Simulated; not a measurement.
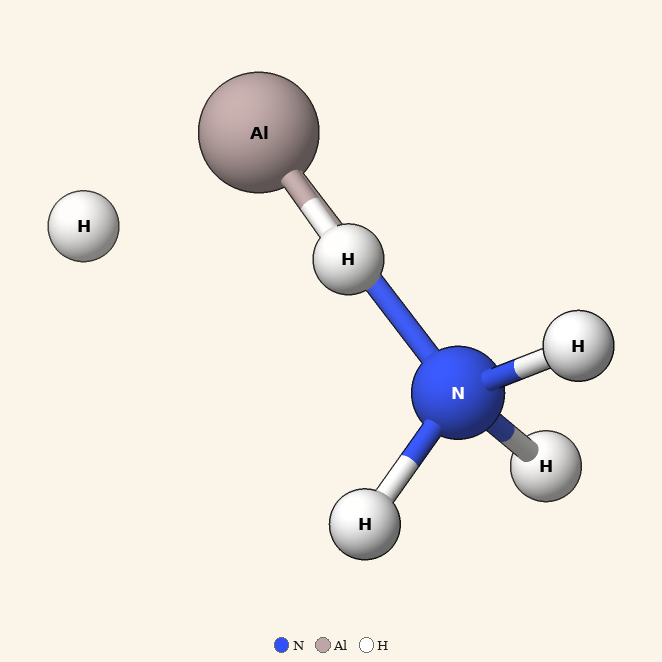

The structure as it stands in the input.

Input file:

```yaml
crystal:
  periodic: [false, false, false]
  atoms:
    - {symbol: N, position_ang: [-0.249762, -0.764677, -0.198511]}
    - {symbol: Al, position_ang: [0.363638, 1.071222, 0.271072]}
    - {symbol: H, position_ang: [0.421806, -1.283658, -0.765867]}
    - {symbol: H, position_ang: [-1.129366, -0.757722, -0.719449]}
    - {symbol: H, position_ang: [-0.435612, -1.334623, 0.629583]}
    - {symbol: H, position_ang: [-0.741797, 1.751783, 1.132845]}
    - {symbol: H, position_ang: [0.149614, 0.122421, 0.108009]}
basis:
  gaussian: {orbitals: def2-SVP}
total_charge: 1
hamiltonian: {xc: pbe, dispersion: d4}
relax: {f_tol: 0.03, max_steps: 250}
```

Command:

```sh
dft run in.yaml --threads 2 --pin off --events-out ev --progress --plain --max-ram 4352MiB
```

What the program printed (its end):

```
655 factors; their error is unknown
mean field -8151.39397692 eV, -299.5582034385 hartree, gradient 8.7e-6 eV, S^2 0.000000; 1 other end points of the search recorded, 0 dependent functions left out
the calculation of the forces begins
reference -8151.39401479 eV, -299.5582048304 hartree; 12, 12 occupied and 45, 45 virtual orbitals, 655 factors
Total energy: -8151.45221504 eV, -299.5603436501 hartree
Atom 0 at    -0.243908    -1.320949    -0.410817 Å, force    -0.013360     0.000670     0.016413 eV/Å
Atom 1 at    -0.206943     1.926465     0.932567 Å, force    -0.000720    -0.000937     0.000050 eV/Å
Atom 2 at     0.625232    -1.486500    -0.948378 Å, force     0.013786    -0.003363    -0.009198 eV/Å
Atom 3 at    -1.061076    -1.426568    -1.038266 Å, force     0.000210     0.000451    -0.001465 eV/Å
Atom 4 at    -0.309621    -2.012992     0.357135 Å, force     0.001498     0.003923    -0.004971 eV/Å
Atom 5 at    -0.195009     3.426596     1.555019 Å, force     0.000954     0.000836    -0.000047 eV/Å
Atom 6 at    -0.230154    -0.301305     0.010422 Å, force    -0.002368    -0.001580    -0.000782 eV/Å
Dipole moment:    -0.012724    -1.108884    -0.458596 e Å
```

Time and hardware: the calculation behind this (7 atoms in its input) took 12 s on 2 threads of Arm Neoverse V2. The host was shared with other jobs. The program was a development build.
